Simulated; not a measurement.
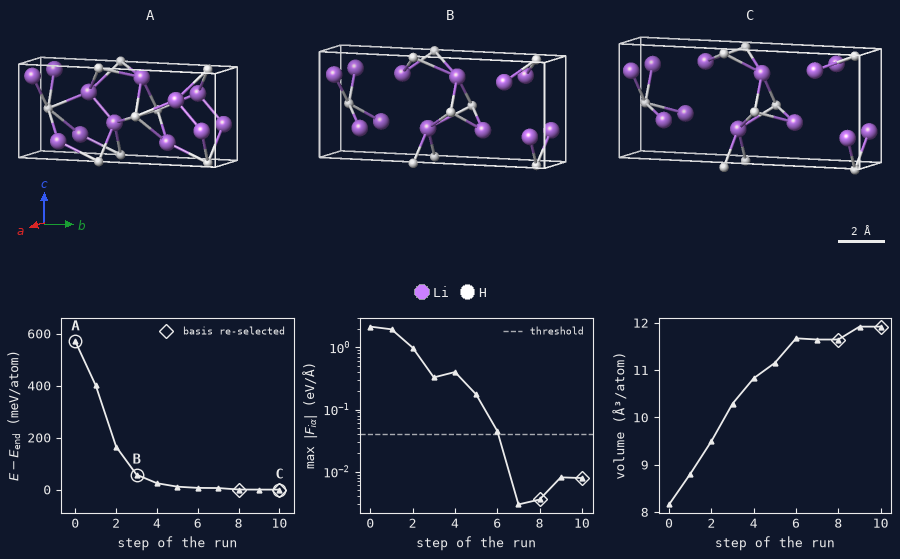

Frames of a relaxation of solid Li₂H (a generated structure, set up in Cmc2_1) (coarse preliminary run), marked on the history of the run. The picture is a ball-and-stick view of the conventional cell (2 times the calculation's cell), seen slightly off an axis. Lengths and directions refer to the drawn axes.

Level of theory: DFT PBE, scalar-relativistic, plane waves, PAW.

Input file:
```yaml
crystal:
  lattice:
    - [1.29875837, -4.59700812, 0.0]
    - [1.29875837, 4.59700812, 0.0]
    - [0.0, 0.0, 4.1010077]
  atoms:
    - { symbol: Li, position: [0.06912029, 0.93087971, 0.38022745] }
    - { symbol: Li, position: [0.93087971, 0.06912029, 0.88022745] }
    - { symbol: Li, position: [0.79964668, 0.20035332, 0.19570753] }
    - { symbol: Li, position: [0.20035332, 0.79964668, 0.69570753] }
    - { symbol: H, position: [0.40647496, 0.59352504, 0.49906605] }
    - { symbol: H, position: [0.59352504, 0.40647496, 0.99906605] }
basis:
  ecutwfc: 420
kpoints:
  mp_grid: { grid: [6, 6, 4] }
hamiltonian:
  xc: pbe
scf:
  occupations: { method: gaussian, width: 0.1 }
  lower_state_search: "off"
output:
  forces: true
  stress: true
  eigenvalues: true
relax:
  adjacent_minimum: "off"
  f_tol: 0.04
  max_steps: 70
  cell: { stress_tol: 0.4 }
```

Launched with:
```bash
dft run input.yaml --threads 1 --pin off --max-ram 2048MiB --backend cpu --events-out ev --progress --plain --runs-dir out
```

Question: Describe the path.

Answer: The energy falls by 570 meV per atom in 8 accepted moves (10 points after the start). The largest force component goes from 2.2 to 0.0079 eV/Å. Pressure: 16.14 GPa at the start and −0.07 GPa at the end. At 2 points the geometry stayed and the basis and grid were re-selected for the new cell (energy shift of 5.8 meV per atom at most each time). The largest moves relative to the cell, 0.78 Å, are those of Li3 and Li4. Li4 goes roughly along +c. Largest moves by element: Li 0.78 Å, H 0.39 Å. Cell: a 2.598 → 2.552 Å (−1.8 %), b 9.194 → 11.244 Å (+22.3 %), c 4.101 → 4.985 Å (+21.6 %). Volume +46.0 %. Near-neighbour distances that change, for instance: Li1–Li4 1.769 → 3.273 Å, Li3–H6 2.060 → 3.424 Å, Li1–Li2 2.412 → 2.729 Å, Li3–H5 2.049 → 1.949 Å. Near contacts open: Li1–Li4 (1.77 → 3.27 Å), Li2–Li3 (1.77 → 3.27 Å). The space group stays Cmc2_1 (No. 36). Energy changes below include the shifts from bases selected anew. From step 0 to 3: Li atoms move most (0.52 Å), volume +26.1 %, energy −512 meV per atom. From step 3 to 10: Li and H atoms move most (0.27 Å), volume +15.8 %, energy −57.6 meV per atom.

| step | E − E(0), meV/atom | largest force component, eV/Å | pressure, GPa | volume, Å³/atom | note |
| --- | --- | --- | --- | --- | --- |
| 0 | 0.00 | 2.1599 | 16.14 | 8.162 |  |
| 1 | -169.10 | 1.9567 | 10.91 | 8.807 |  |
| 2 | -404.97 | 0.9908 | 5.97 | 9.499 |  |
| 3 | -512.45 | 0.3290 | 3.39 | 10.293 |  |
| 4 | -545.41 | 0.4014 | 2.18 | 10.829 |  |
| 5 | -558.70 | 0.1751 | 1.08 | 11.154 |  |
| 6 | -563.33 | 0.0451 | 0.12 | 11.673 |  |
| 7 | -563.92 | 0.0030 | 0.03 | 11.647 |  |
| 8 | -569.67 | 0.0036 | 0.41 | 11.647 | same geometry, new basis |
| 9 | -569.91 | 0.0081 | -0.07 | 11.920 |  |
| 10 | -570.01 | 0.0079 | -0.07 | 11.920 | same geometry, new basis |

Limits of the set-up: the k-point mesh may be coarse for a cell with partly filled bands.

The PBE cell relaxation behind this (6 atoms in its input) took 16 s of wall time on one thread of Intel Xeon 6975P-C (Granite Rapids), with a peak memory of 0.4 GiB. The host was shared with other jobs. The program was a development build.
